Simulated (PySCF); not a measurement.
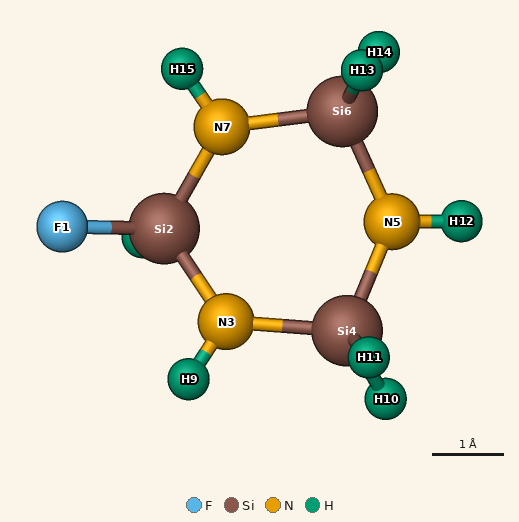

The input geometry (ball-and-stick view, seen at a tilt; atoms are numbered from 1 in the order of the input).

**Run report: Si$_{3}$N$_{3}$H$_{8}$F, NMR shielding calculation**

- system: Si$_{3}$N$_{3}$H$_{8}$F
- method: common gauge origin B97-D/pcseg-1 NMR shielding, non-relativistic, gas phase (PySCF 2.14.0)

Some settings of this run were made unusual or wrong on purpose. The geometry comes from this level: GFN2-xTB. Figures and captions count atoms from 1; the log counts them from 0 in places.

### Input file
```
{"job": {"kind": "nmr", "xc": "B97-D", "basis": "pcseg-1", "pop": true, "gauge": [2, 0, 0], "scf": {"max_cycle": 77}}, "charge": 0, "multiplicity": 1}
F     -1.870234    -2.008568     1.487915
Si    -1.206367    -1.224571     0.240405
N      0.484098    -1.505277     0.295937
Si     1.727480    -0.458188    -0.288331
N      0.943658     1.014923    -0.735131
Si    -0.463928     1.748232    -0.053380
N     -1.471421     0.451810     0.482530
H     -1.870668    -1.774247    -0.934035
H      0.778112    -2.408819     0.623215
H      2.345871    -0.993285    -1.509777
H      2.712805    -0.280323     0.788804
H      1.493877     1.624739    -1.314754
H     -0.161051     2.604193     1.103318
H     -1.111190     2.505503    -1.133614
H     -2.335456     0.711868     0.924985
```

The first line tells a small driver script what to run in PySCF; the rest is the geometry in Å.

Run on 1 CPU thread, shared host.

Launched with:
```bash
OMP_NUM_THREADS=1 python <driver script> task.json out
```

### The program's output
```
final grid: 123336 points
cycle   1  E = -1137.1260719127  dE =  7.772e-01  |g| = 9.696e-01  |ddm| = 4.236e+00
cycle   2  E = -1136.6609193569  dE =  4.652e-01  |g| = 1.761e+00  |ddm| = 2.733e+00
cycle   3  E = -1137.3131993738  dE = -6.523e-01  |g| = 9.246e-02  |ddm| = 2.023e+00
cycle   4  E = -1137.3155880385  dE = -2.389e-03  |g| = 3.724e-02  |ddm| = 1.968e-01
cycle   5  E = -1137.3158407813  dE = -2.527e-04  |g| = 1.857e-02  |ddm| = 5.127e-02
cycle   6  E = -1137.3159198263  dE = -7.904e-05  |g| = 3.401e-03  |ddm| = 2.316e-02
cycle   7  E = -1137.3159229248  dE = -3.098e-06  |g| = 4.343e-04  |ddm| = 4.881e-03
cycle   8  E = -1137.3159229622  dE = -3.744e-08  |g| = 2.472e-04  |ddm| = 6.457e-04
cycle   9  E = -1137.3159229723  dE = -1.013e-08  |g| = 8.471e-05  |ddm| = 2.762e-04
cycle  10  E = -1137.3159229738  dE = -1.483e-09  |g| = 5.551e-06  |ddm| = 8.866e-05
cycle  11  E = -1137.3159229738  dE =  6.821e-13  |g| = 3.311e-06  |ddm| = 1.653e-05
converged SCF energy = -1137.3159229738

GIAO shielding tensors (ppm)
atom      isotropic    diamagn.    paramagn.     s11        s22        s33       span
  0 F      238.196     364.695    -126.500    150.420    184.538    379.629    229.209
  1 Si     359.310    1025.802    -666.492    288.541    324.454    464.935    176.394
  2 N      376.924     587.194    -210.270    277.495    415.036    438.242    160.747
  3 Si     449.558    1112.206    -662.649    359.612    478.044    511.017    151.406
  4 N      394.896     586.299    -191.403    303.836    438.998    441.854    138.018
  5 Si     325.672     979.715    -654.043    238.971    316.435    421.611    182.640
  6 N      279.990     432.101    -152.111    134.649    289.616    415.705    281.056
  7 H      -39.654     -67.140      27.486   -156.446   -102.866    140.349    296.795
  8 H       72.747      78.486      -5.739    -32.149     81.899    168.491    200.640
  9 H       66.579     110.859     -44.280     17.794     67.203    114.740     96.946
 10 H      106.552     176.894     -70.342     64.909    119.674    135.073     70.163
 11 H       92.377     117.659     -25.282     13.754    100.518    162.858    149.104
 12 H       28.013      44.118     -16.105    -71.635     -0.702    156.376    228.011
 13 H      -50.648     -85.287      34.640   -147.797   -109.064    104.917    252.714
 14 H      -63.015    -219.950     156.935   -196.762   -117.171    124.889    321.651
```

### What the run reported

```csv
quantity,value
outcome,converged
total energy,−1137.315923 hartree
HOMO,−6.11 eV
LUMO,−0.38 eV
dipole moment,1.77 D
"isotropic shielding, F",238.2 ppm
"isotropic shielding, Si",325.7 to 449.6 ppm
"isotropic shielding, N",280.0 to 394.9 ppm
"isotropic shielding, H",−63.0 to 106.6 ppm
wall time,20 s
peak memory,0.52 GiB
```

### What went wrong

Some settings of this run were drawn to be unusual or wrong; see gauge = [2, 0, 0]. It converged; results that depend on the unusual settings are not reference values.

Hardware used: one thread of Arm Neoverse V1. The machine was shared with other jobs.
